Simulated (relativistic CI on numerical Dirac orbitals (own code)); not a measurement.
```
atom Tc  Z=43  charge=4  electrons=39
nucleus A=97  rms_radius_fm=4.4112
hamiltonian dirac-coulomb  breit=on  qed=on  c_scale=1
orbitals kli  potential=per-configuration
slater_scale 0.9
correlation none
mixing on
configurations
  [Kr] 4d3
  [Ne] 3s2 3p5 3d10 4s2 4p6 4d4
end
absorption M2,3 T=10 lorentz=3.0 gauss=0.4
crystal_field D3d 10Dq=24150 Dsigma=-170 Dtau=-220
```

Multiplet model: relativistic Dirac–Coulomb–Breit theory, one configuration a step, Slater integrals scaled by 0.9, 10 K, Voigt broadening (Lorentzian 3 eV, Gaussian 0.4 eV full widths), computed with a radial Dirac CI code.

The M₂,₃ X-ray absorption spectrum that results, with the strongest transitions as sticks:

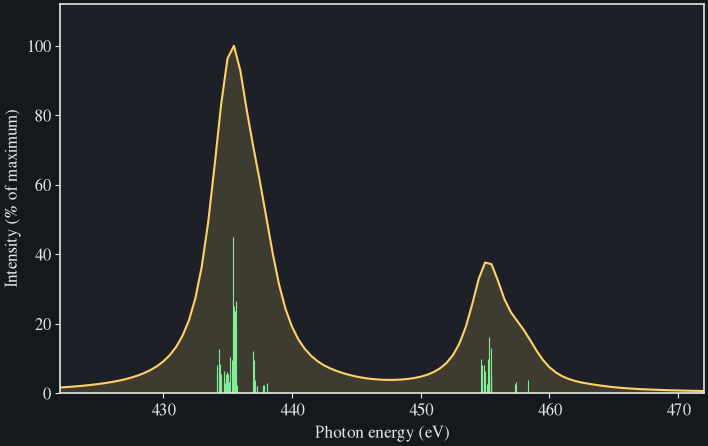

The main maxima lie at 435.4 eV (100) and 455.2 eV (38), heights in % of the largest; the centroid is at 441.1 eV. The lower edge holds 0.74 of the intensity (branching ratio, edges parted at 450 eV), and the core spin-orbit splitting of the orbitals is 20.2 eV. The ground state has S = 1.50.

Note: free-ion energies, so absolute edge positions are off by a few eV from solids.
